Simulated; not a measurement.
## Ag3Sb (model cell, started as anti-ReO3 type): following an unstable mode

Wanted: the energy along a soft mode of Ag3Sb (model cell, started as anti-ReO3 type) and the structure at the end.

Program: an electronic-structure code. Level of theory: DFT r2SCAN, scalar-relativistic, plane waves, PAW. Results are calculated unless marked as measured.

The structure was built from a prototype and need not be the compound's stable phase.

In doubt: the program warns that the response may not be converged on this k-mesh (step 2), which bears on the force constants and all frequencies.

### 1. The structure

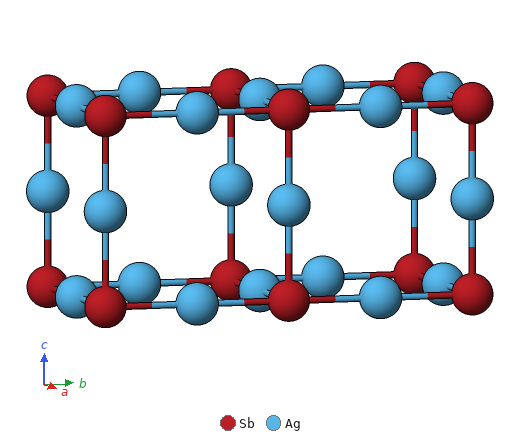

The starting structure, seen slightly off an axis (antimony red, silver blue). 1×2×1 cells are drawn. Some periodic images of atoms are drawn too.

### 2. Zone-centre response

The cell comes from relaxations at this level that are not shown. The zone centre is the only wavevector solved here; it holds the modes that light can see, as far as symmetry allows. The response to a homogeneous field gives the Born charges and the dielectric tensor.

input.yaml

```yaml
crystal:
  lattice:
    - [5.2802799555, 0.0, 0.0]
    - [0.0, 5.2802799555, 0.0]
    - [0.0, 0.0, 5.2802799555]
  atoms:
    - { symbol: Sb, position: [0.0, 0.0, 0.0] }
    - { symbol: Ag, position: [0.5, 0.0, 0.0] }
    - { symbol: Ag, position: [0.0, 0.5, 0.0] }
    - { symbol: Ag, position: [0.0, 0.0, 0.5] }
kpoints:
  mp_grid: { grid: [6, 6, 6] }
hamiltonian:
  xc: r2scan
scf:
  occupations: { method: fixed }
output:
  eigenvalues: true
phonons:
  method: dfpt
  dielectric: true
  rigid_motions: translations
```

The run is started by

```
> dft run input.yaml --threads 4 --pin off --max-ram 7168MiB --backend cpu --events-out ev --progress --plain --runs-dir out
```

Numbers of over 12 decimals in the logs are rounded to 6 here.

What it wrote:

```text
Engine: dft, aarch64-unknown-linux-gnu
Pseudopotentials: kind: paw
Pseudopotential: Sb, paw, valence charge 15, recommended cutoff 500 eV (meta_gga), Sb.paw
Pseudopotential: Ag, paw, valence charge 19, recommended cutoff 500 eV (meta_gga), Ag.paw
Functional definition: r2SCAN
  parameter k0 = 0.174
  parameter k1 = 0.065
  parameter a1 = 4.9479
  exchange = r2scan_x(k0 = k0, k1 = k1, a1 = a1)
  correlation = r2scan_c
Crystal: 4 atoms, lattice volume = 147.221 Å³
Basis set: ecut = 500 eV, 3743 PW (Γ), exchange–correlation on 200×200×200 points (125 copies of the dense FFT grid, shifted against one another)
Bands: 44, of which v1, the nominal top of the filled ones, is band 36 counted from 1 (35 counted from 0)
Symmetry: 48 space group operations
k-points: 80 of 216 (irreducible under 2 space group operations, time reversal used)
Non-local potential: Sb, projectors of the file, l = 0: 2, l = 1: 2, l = 2: 2, l = 3: 2
Non-local potential: Ag, projectors of the file, l = 0: 3, l = 1: 2, l = 2: 2, l = 3: 1
PAW form: soft (Blöchl's): semilocal exchange-correlation on the pseudo side does not see the compensation charge
PAW frozen core: Sb, regenerated for the run's functional (the file was generated under x = pbe(κ = 0.804, μ = 0.219515), c = pbe(β = 0.066725))
PAW frozen core: Ag, regenerated for the run's functional (the file was generated under x = pbe(κ = 0.804, μ = 0.219515), c = pbe(β = 0.066725))
PAW one-centre angular grid: Sb, 590 points (default); XC on 160 Gauss nodes
PAW one-centre angular grid: Ag, 590 points (default); XC on 160 Gauss nodes
Initial density: superposition of atomic densities (neutral atoms: chi_scale 0, normalization atom), corrected by the library's trained network
Initial wavefunctions: pseudopotential atomic-orbital guess
Functional: x = r2scan, c = r2scan; τ floored in thin density (d = 2e-4 eV/Å³)
SCF iter   1: F=—  HF=-29309.223874 eV  |F-HF|=—  |Δ(HF+E_count)|=         —  Δρ=6.42e-3  dr2=6.82e-2  dr2_τ=1.29e-2  ethr=1.77e-3  ⟨swp⟩=5.1  Hψ=12119  notcnv=0  defer=453
preconditioner: auto → Resta (q_TF=auto, 2.422 Å⁻¹)  ε∞=5.5  [insulator: Δε(μ)=1.862 eV  Ē_g=8.920 eV  n_scr=32 (ndim 8)  ℏωp=18.9 eV  f_vac=0.316  ε∞_Penn≈5.5]
SCF iter   2: F=—  HF=-29309.215371 eV  |F-HF|=—  |Δ(HF+E_count)|=   8.50e-3  Δρ=3.09e-3  dr2=1.13e-2  dr2_τ=1.39e-3  ethr=9.47e-5  ⟨swp⟩=2.2  Hψ=5769  notcnv=0  defer=471
SCF iter   3: F=—  HF=-29309.214737 eV  |F-HF|=—  |Δ(HF+E_count)|=   6.34e-4  Δρ=1.04e-3  dr2=2.75e-3  dr2_τ=5.72e-5  ethr=1.57e-5  ⟨swp⟩=2.7  Hψ=4003  notcnv=0  defer=473
SCF iter   4: F=—  HF=-29309.214209 eV  |F-HF|=—  |Δ(HF+E_count)|=   5.28e-4  Δρ=2.23e-4  dr2=1.28e-4  dr2_τ=3.74e-6  ethr=3.83e-6  ⟨swp⟩=2.1  Hψ=4983  notcnv=0  defer=472
SCF iter   5: F=—  HF=-29309.214234 eV  |F-HF|=—  |Δ(HF+E_count)|=   2.51e-5  Δρ=7.71e-5  dr2=1.20e-5  dr2_τ=6.86e-7  ethr=1.78e-7  ⟨swp⟩=2.0  Hψ=4913  notcnv=0  defer=469
SCF iter   6: F=—  HF=-29309.214242 eV  |F-HF|=—  |Δ(HF+E_count)|=   7.63e-6  Δρ=2.78e-5  dr2=2.11e-6  dr2_τ=2.90e-8  ethr=1.67e-8  ⟨swp⟩=2.0  Hψ=5251  notcnv=0  defer=355
SCF iter   7: F=—  HF=-29309.214249 eV  |F-HF|=—  |Δ(HF+E_count)|=   7.08e-6  Δρ=8.63e-6  dr2=2.02e-7  dr2_τ=1.11e-8  ethr=2.93e-9  ⟨swp⟩=2.0  Hψ=4916  notcnv=0  defer=332
SCF iter   8: F=—  HF=-29309.214249 eV  |F-HF|=—  |Δ(HF+E_count)|=   4.87e-7  Δρ=3.47e-6  dr2=4.50e-8  dr2_τ=2.77e-10  ethr=2.81e-10  ⟨swp⟩=2.0  Hψ=4851  notcnv=0  defer=332
SCF iter   9: F=—  HF=-29309.214249 eV  |F-HF|=—  |Δ(HF+E_count)|=   2.17e-7  Δρ=9.13e-7  dr2=1.93e-9  dr2_τ=4.15e-11  ethr=6.25e-11  ⟨swp⟩=2.5  Hψ=4893  notcnv=0  defer=332
SCF iter  10: F=-29309.214249 eV  HF=-29309.214249 eV  |F-HF|=1.71e-10  |Δ(HF+E_count)|=   8.80e-9  Δρ=1.92e-7  dr2=6.25e-11  dr2_τ=1.63e-12  ethr=1.00e-12  ⟨swp⟩=14.2  Hψ=24716  notcnv=0
SCF 1 converged in 10 iterations: F = -29309.214249 eV  dr2 = 6.25e-11
  greatest PAW one-centre occupation: 1.001 electrons in one spin orbital (limit 2), on the Ag atom at site 3 (counted from 0), in its partial waves of l = 1
DFPT response loops at Γ: preconditioner auto → none (the input reference at scf.mixing.eps_inf says where Resta's filter doesn't serve); β = 0.50; Broyden in place of MSR1
── the response to a field inside a basis, on 10×10×10 k-points: an SCF that follows is theirs, and a resumed run solves both again ──
Bands: 37, of which v1, the nominal top of the filled ones, is band 36 counted from 1 (35 counted from 0)
k-points: 35 of 1000
Initial density: handed on by an earlier stage of this run
Initial wavefunctions: pseudopotential atomic-orbital guess (no wavefunctions were taken with the density)
Eigensolver: Dense (35 Hₖ)
SCF iter   1: F=—  HF=-29309.164980 eV  |F-HF|=—  |Δ(HF+E_count)|=         —  Δρ=1.65e-4  dr2=5.12e-5  dr2_τ=6.62e-6  ethr=1.00e-1
preconditioner: auto → Resta (q_TF=auto, 2.422 Å⁻¹)  ε∞=10.4  [insulator: Δε(μ)=1.916 eV  Ē_g=6.165 eV  n_scr=32 (ndim 8)  ℏωp=18.9 eV  f_vac=0.322  ε∞_Penn≈10.4]
SCF iter   2: F=—  HF=-29309.164978 eV  |F-HF|=—  |Δ(HF+E_count)|=   1.54e-6  Δρ=7.27e-5  dr2=1.70e-5  dr2_τ=6.59e-7  ethr=7.11e-8
SCF iter   3: F=—  HF=-29309.164977 eV  |F-HF|=—  |Δ(HF+E_count)|=   1.02e-6  Δρ=2.80e-5  dr2=3.51e-6  dr2_τ=1.00e-7  ethr=2.36e-8
SCF iter   4: F=—  HF=-29309.164976 eV  |F-HF|=—  |Δ(HF+E_count)|=   8.18e-7  Δρ=9.48e-6  dr2=3.06e-7  dr2_τ=1.03e-8  ethr=4.87e-9
SCF iter   5: F=-29309.164977 eV  HF=-29309.164976 eV  |F-HF|=6.36e-8  |Δ(HF+E_count)|=   2.07e-7  Δρ=3.29e-6  dr2=3.19e-8  dr2_τ=6.67e-10  ethr=4.25e-10
SCF 1 converged in 5 iterations: F = -29309.164977 eV  dr2 = 3.19e-8
  greatest PAW one-centre occupation: 1.001 electrons in one spin orbital (limit 2), on the Ag atom at site 2 (counted from 0), in its partial waves of l = 1
DFPT response loops at Γ: mixed as the last ones told, above
WARN: field response: ε∞ stands inside a basis, on 10×10×10 points; the force constants stand on the 6×6×6 k-mesh, whose period is 10.22 times the interband length at k = (0.0000, -0.5000, -0.5000), direct gap 1.709 eV, under 14: take them and everything formed from them as unconverged, and compare with a denser kpoints.mp_grid
SCF converged after 10 iterations
Free energy (F): -29309.214249 eV
Harris-Foulkes:  -29309.214249 eV  (|F-HF|=1.71e-10)
Internal energy: -29309.214249 eV  (E = F + TS)
E sigma→0 (E₀):  -29309.214249 eV
Fermi energy:    5.384172 eV
--- Per-component energies (eV) ---
  E_band       = -1616.119260
  E_kinetic    = 1791.416317
  E_local      = -13950.372265  (includes V_loc(G=0)·N_el)
  E_nonlocal   = 613.160321
  E_hartree    = 6276.615199
  E_xc         = -658.005546
  E_vxc        = -886.731119  (∫ρ·V_xc dr)
  E_paw        = -16376.589993  (= ΣΔE_a)
  E_vpaw       = -1801.559749  (= ΣTr[D̂ρ^β])
  E_aug_tail   = 0.000196  (compensation charges beyond the density's cutoff)
  E_vtau       = 64.736418  (kinetic-family band-sum trace: ∫τ·v_τ [+ j·A + Jᵃ·Aᵃ] dr)
  E_ewald      = -7004.416584
  E_core_change = -1.021895  (= ΣΔE_core)
  E_smearing   = -0.000000  (= −TS)
  E_closure    = -0.000000  (closes the sum)
  Σ components = -29309.214249   (vs F -29309.214249, Δ=0.00e0)
--- Band table (eV; the first three rows and the last of 80) ---
  k-point 0: bands = [... 32 lower, 2.1741, 3.8719, 3.8719, 3.8719, 7.2460, 7.5086, 7.5086, 11.7633, ... 4 higher]
  k-point 1: bands = [... 32 lower, 2.1503, 3.5260, 4.0894, 4.0894, 7.3346, 7.5648, 8.4199, 11.2854, ... 4 higher]
  k-point 2: bands = [... 32 lower, 2.1085, 3.1616, 4.4927, 4.4927, 7.3215, 7.6953, 9.9450, 10.8390, ... 4 higher]
  k-point 79: bands = [... 32 lower, 2.0946, 4.5283, 4.5283, 4.5283, 7.4658, 7.4658, 7.4658, 10.9171, ... 4 higher]
--- Phonons (Γ-DFPT): 3 representative perturbations + reference, on 80 of 216 k-points (Σ response iterations 21) ---
  k mesh reduced under 2 symmetry operations, with k and −k counted as one. Each operation leaves every solved perturbation unchanged. A smaller set is not considered because the functional reads the kinetic-energy density
  ASR residual: 3.461e-4 → 0.000e0 eV/Å²; symmetrization residual: 8.238e-5 eV/Å²
  ASR residual per site (eV/Å²): 2.07e-4 3.46e-4 3.46e-4 3.46e-4
  Γ frequencies (cm⁻¹): -54.92 -54.92 -54.92 -38.89 -38.89 -38.89 0.00 0.00 0.00 218.27 218.27 218.27
  ε∞ (high-frequency dielectric tensor):
        6.520468     0.000000     0.000000
        0.000000     6.520468     0.000000
        0.000000     0.000000     6.520468
  softest optical mode at Γ: -54.92 cm⁻¹; the repairs (sum rule, projections) moved no ω² at Γ by more than (1.83 cm⁻¹)²
  Born effective charges Z* (e; rows j = field, columns β = displacement):
    site 0:
        -1.35643   -0.00000    0.00000
         0.00000   -1.35643    0.00000
         0.00000    0.00000   -1.35643
    site 1:
         1.29386    0.00000    0.00000
         0.00000    0.03129    0.00000
         0.00000   -0.00000    0.03129
    site 2:
         0.03129   -0.00000    0.00000
        -0.00000    1.29386    0.00000
         0.00000   -0.00000    0.03129
    site 3:
         0.03129    0.00000    0.00000
        -0.00000    0.03129   -0.00000
         0.00000    0.00000    1.29386
  Z* charge neutrality: 1.266e-2 e pre-enforcement
  solved inside a basis spanned on kpoints, on 10×10×10 k-points, its susceptibility summed on 12×12×12: ε∞ is read to err by 3.6e-2, Z* by 3.0e-2 e (field_mesh: kpoints solves on kpoints); Z* is corrected for what the basis lacks
  optical modes at Γ without the LO–TO term, one row a degenerate level:
      ω (cm⁻¹)  modes    IR ((D/Å)²/amu)
        -54.92      3             0.0071
        -38.89      3             0.0000
        218.27      3             2.1142
  optical modes at Γ + LO–TO along q̂ = [1.0000, 0.0000, 0.0000]:
      ω (cm⁻¹)  modes    IR ((D/Å)²/amu)
        -54.92      2             0.0047
        -54.87      1             0.0022
        -38.89      3             0.0000
        218.27      2             1.4094
        221.82      1             0.7049
  optical modes at Γ + LO–TO along q̂ = [0.0000, 1.0000, 0.0000]:
      ω (cm⁻¹)  modes    IR ((D/Å)²/amu)
        -54.92      2             0.0047
        -54.87      1             0.0022
        -38.89      3             0.0000
        218.27      2             1.4094
        221.82      1             0.7049
  optical modes at Γ + LO–TO along q̂ = [0.0000, 0.0000, 1.0000]:
      ω (cm⁻¹)  modes    IR ((D/Å)²/amu)
        -54.92      2             0.0047
        -54.87      1             0.0022
        -38.89      3             0.0000
        218.27      2             1.4094
        221.82      1             0.7049
```

The job ended after 4.2 min (4 threads of Arm Neoverse V2, shared host; peak memory 4 GiB).

Numbers from this step:

| Property | Result |
| --- | --- |
| gap on the k-mesh | 1.709 eV |
| volume per atom | 36.81 Å³ |
| sum-rule residual before enforcement | 3.46e-4 eV/Å² |
| miss of the charge sum rule | 0.01266 e |
| estimated error of the dielectric tensor | 0.03590 |
| estimated error of the Born charges | 0.02975 e |
| point group | m-3m |
| highest optical mode at the zone centre (no LO-TO term) | 218.3 cm⁻¹ |
| lowest optical zone-centre mode | -54.92 cm⁻¹ |
| mean high-frequency dielectric constant | 6.521 |
| largest Born charge (third of the trace) | -1.356 e |
| top of the zone-centre spectrum with the field | 221.8 cm⁻¹ |

Without the LO-TO term. Patterns of degenerate modes are one choice out of their space. The modes at Γ (shares of kinetic energy by element, %) (negative means imaginary):

```csv
mode,frequency (cm⁻¹),symmetry,Sb %,Ag %
1,-54.9,T1u,27,73
2,-54.9,T1u,27,73
3,-54.9,T1u,27,73
4,-38.9,T2u,0,100
5,-38.9,T2u,0,100
6,-38.9,T2u,0,100
7,0.0,acoustic,27,73
8,0.0,acoustic,27,73
9,0.0,acoustic,27,73
10,218.3,T1u,45,55
11,218.3,T1u,45,55
12,218.3,T1u,45,55
```

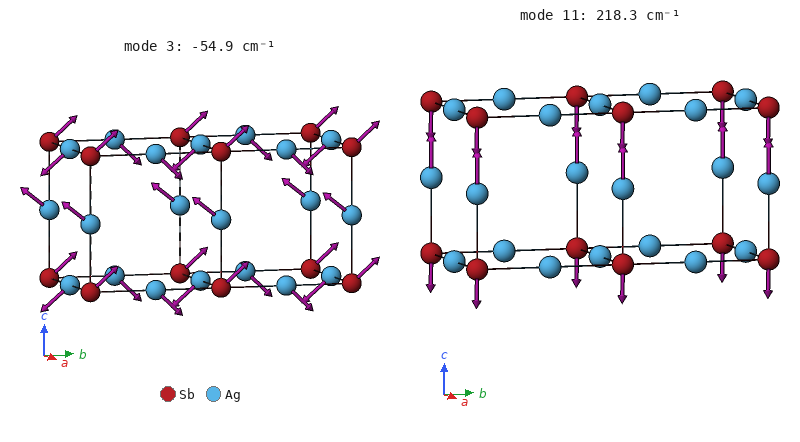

Displacement patterns of modes 3 and 11 at Γ; arrows are exaggerated. 1×2×1 cells are drawn. Some periodic images of atoms are drawn too.

Before it was imposed, the acoustic sum rule was missed by 3.5e-4 eV/Å² and the charge sum rule by 0.013 e. Small misses are needed for a sound result but don't prove that mesh and cutoff are converged. The lowest optical mode is imaginary, 54.9i cm⁻¹, so the energy falls along it.

The log warns of the k mesh: “the force constants stand on the 6×6×6 k-mesh, whose period is 10.22 times the interband length at k = (0.0000, -0.5000, -0.5000), direct gap 1.709 eV, under 14: take them and everything formed from them as unconverged”.

### 3. The mode frozen in, largest atomic shift 0 Å

The mode followed lies at Γ with frequency 54.9i cm⁻¹ and is 3-fold degenerate, the softest among the wavevectors solved. At small amplitude the distorted cell has space group no. 38 by a symmetry search on the positions. The undistorted cell that holds it gives the zero of energy on the same k mesh.

input.yaml, the sections that differ from step 2:

```yaml
scf:
  occupations: { method: gaussian, width: 0.02 }
output:
  forces: true
  stress: true
  eigenvalues: true
# crystal, kpoints, hamiltonian: as in step 2
# phonons: removed
```

What it wrote:

```text
[...]
Crystal: 4 atoms, lattice volume = 147.221 Å³
Basis set: ecut = 500 eV, 3743 PW (Γ), exchange–correlation on 160×160×160 points (64 copies of the dense FFT grid, shifted against one another)
Bands: 44, of which v1, the nominal top of the filled ones, is band 36 counted from 1 (35 counted from 0)
Symmetry: 48 space group operations
[...]
k-points: 20 of 216
[...]
k-point 0: bands = [... 32 lower, 2.1740, 3.8718, 3.8718, 3.8718, 7.2458, 7.5086, 7.5086, 11.7632, ... 3 higher]
  k-point 1: bands = [... 32 lower, 2.1502, 3.5259, 4.0893, 4.0893, 7.3344, 7.5647, 8.4197, 11.2850, ... 3 higher]
  k-point 2: bands = [... 32 lower, 2.1084, 3.1615, 4.4927, 4.4927, 7.3215, 7.6952, 9.9445, 10.8389, ... 3 higher]
  k-point 19: bands = [... 32 lower, 2.0945, 4.5282, 4.5282, 4.5282, 7.4657, 7.4657, 7.4657, 10.9159, ... 3 higher]
[key lines of the parts left out:]
SCF converged after 8 iterations
Free energy (F): -29309.214249 eV
Fermi energy:    6.238541 eV
P = ⅓ Tr σ = -0.0021 GPa (-0.021 kbar)
```

The job ended after 3.7 s (4 threads; peak memory 0.75 GiB).

Numbers from this step:

```
pressure                         : -0.002126 GPa
energy from the undistorted cell : 0 meV/atom
```

At this level the gap is 1.71 eV on the k-mesh of the self-consistent run, which can miss the band edges.

### 4. The mode frozen in, largest atomic shift 0.45 Å

The atoms are moved along the unstable eigenvector, the largest shift by 0.45 Å, with the cell fixed.

input.yaml, the sections that differ from step 3:

```yaml
crystal:
  lattice:
    - [5.2802799555, 0.0, 0.0]
    - [0.0, 5.2802799555, 0.0]
    - [0.0, 0.0, 5.2802799555]
  atoms:
    - { symbol: Sb, position: [0.0, -0.0584535297, -0.0584535297] }
    - { symbol: Ag, position: [0.5, 0.0602615873, 0.0602615873] }
    - { symbol: Ag, position: [0.0, 0.4454582896, 0.0602615873] }
    - { symbol: Ag, position: [0.0, 0.0602615873, 0.4454582896] }
# kpoints, hamiltonian, scf, output: as in step 3
```

What it wrote:

```text
[...]
Crystal: 4 atoms, lattice volume = 147.221 Å³
Basis set: ecut = 500 eV, 3743 PW (Γ), exchange–correlation on 160×160×160 points (64 copies of the dense FFT grid, shifted against one another)
Bands: 44, of which v1, the nominal top of the filled ones, is band 36 counted from 1 (35 counted from 0)
Symmetry: 4 space group operations
[...]
k-point 0: bands = [... 32 lower, 2.2410, 3.8717, 4.5665, 4.8405, 6.8133, 7.4117, 7.7416, 11.8965, ... 3 higher]
  k-point 1: bands = [... 32 lower, 2.2244, 3.6142, 4.6429, 4.7507, 6.9953, 7.7697, 8.3632, 11.2249, ... 3 higher]
  k-point 2: bands = [... 32 lower, 2.2013, 3.0523, 4.8270, 5.1292, 7.1701, 7.9069, 9.4049, 10.5903, ... 3 higher]
  k-point 51: bands = [... 32 lower, 2.2829, 3.9646, 4.2714, 4.3688, 6.9394, 6.9576, 7.6653, 10.7832, ... 3 higher]
[key lines of the parts left out:]
SCF converged after 9 iterations
Free energy (F): -29309.424843 eV
Fermi energy:    6.281261 eV
P = ⅓ Tr σ = -2.2630 GPa (-22.630 kbar)
```

Wall time 16 s (4 threads); peak memory 0.82 GiB.

This step gave:

```
pressure                         : -2.263 GPa
gap on the k-mesh                : 0.5425 eV
energy from the undistorted cell : -52.65 meV/atom
```

The energy, extrapolated to zero smearing, is -52.65 meV/atom against the undistorted cell.

The run ends at a pressure of -2.26 GPa, with forces up to 0.22 eV/Å.

### 5. Energy along the mode, all amplitudes (two of the runs are shown above)

An imaginary frequency means negative curvature, so the energy should fall and then rise again as anharmonic terms take over.

Numbers from this step:

```
depth at the lowest point sampled  : 52.65 meV/atom
largest atomic shift at that point : 0.45 Å
```

Table of energy from the parent by largest atomic shift:

```csv
largest atomic shift (Å),energy from the parent (meV/atom)
0.000,0
0.040,-0.923
0.080,-3.63
0.140,-10.6
0.220,-23.8
0.320,-41.5
0.450,-52.6
0.600,-11.3
```

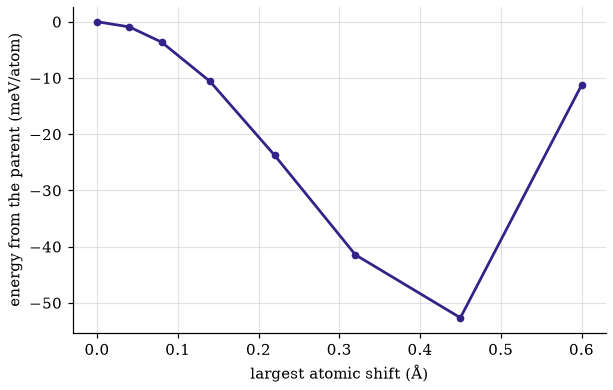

Energy from the parent against largest atomic shift.

Displacement at unit largest shift by atom:

```csv
atom,x (Å),y (Å),z (Å),size
Sb1,0.000,-0.686,-0.686,0.970
Ag2,0.000,0.707,0.707,1.000
Ag3,0.000,-0.640,0.707,0.954
Ag4,0.000,0.707,-0.640,0.954
```

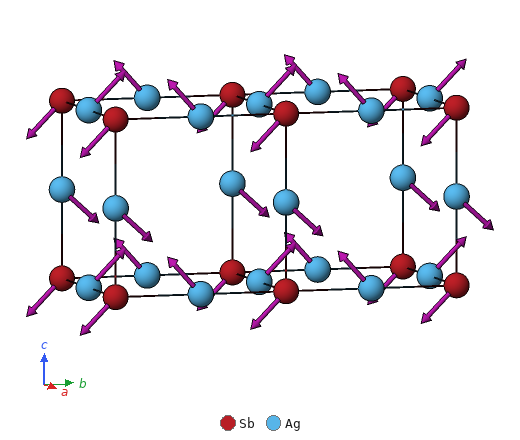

Displacement at unit largest shift as arrows, the longest 1.000 Å. 1×2×1 cells are drawn. Some periodic images of atoms are drawn too.

The lowest of the steps tried is at 0.45 Å, 52.6 meV/atom below the parent; the bottom of the well need not coincide with a step.

(Continued in part 2 of 2.)

[Logs are printed without paths, hosts, clocks, repeated set-up lines and the standing remarks that a program may print on its own settings, such as how far it seeks lower states.]

[Hosts, paths, dates, database ids (printed as entryN), source tags and the programs' standing remarks are cut or masked in the printed files.]
